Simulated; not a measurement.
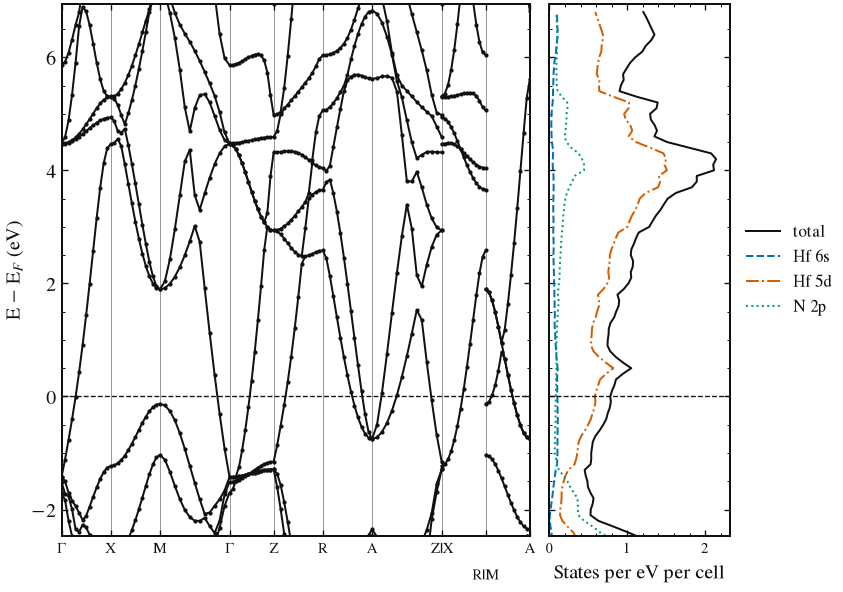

Band structure and density of states. Energies are counted from the Fermi level. The partial curves are projected on Löwdin-orthogonalised atomic shells.

System: HfN, space group P4/mmm (No. 123), 2 atoms in the cell.

```cif
data_structure
_symmetry_space_group_name_H-M 'P 1'
_symmetry_Int_Tables_number 1
_cell_length_a 3.0661
_cell_length_b 3.0661
_cell_length_c 3.4211
_cell_angle_alpha 90.000
_cell_angle_beta 90.000
_cell_angle_gamma 90.000
_cell_volume 32.16
loop_
_atom_site_label
_atom_site_type_symbol
_atom_site_fract_x
_atom_site_fract_y
_atom_site_fract_z
_atom_site_occupancy
Hf1 Hf 0.50000 0.50000 0.00000 1
N1 N 0.00000 0.00000 0.00000 1
```

Level of theory: DFT PBE, scalar-relativistic, plane waves, PAW, no spin polarisation, 18×18×16 k mesh, 420 eV cutoff, Gaussian smearing of 0.1 eV.

**Does this material conduct, going by its bands?**

A metal: 2 bands cross the Fermi level along this path.

**Which states dominate at the Fermi level?**

By projected weight, the states within 0.3 eV of the Fermi level are Hf 5d (75 %) and Hf 6s (15 %).

**What is the density of states at the Fermi level?**

The density of states at the Fermi level is about 0.8 per eV and cell (mean within 0.25 eV), or 0.4 per atom.

The structure is an invented one, so it need not be a known or stable phase. The electron count is odd and the run has no spin polarisation, so a magnetic state may lie lower. Spin-orbit coupling is left out, which matters for Hf.

Run time: the PBE single point behind this (2 atoms in its input) took 54 s on one thread of Arm Neoverse V1, with a peak memory of 0.63 GiB. The command was `dft run input.yaml --threads 1 --pin off --max-ram 2560MiB --backend cpu --events-out ev --progress --plain --runs-dir out`. The host was shared, and the program was a development build.
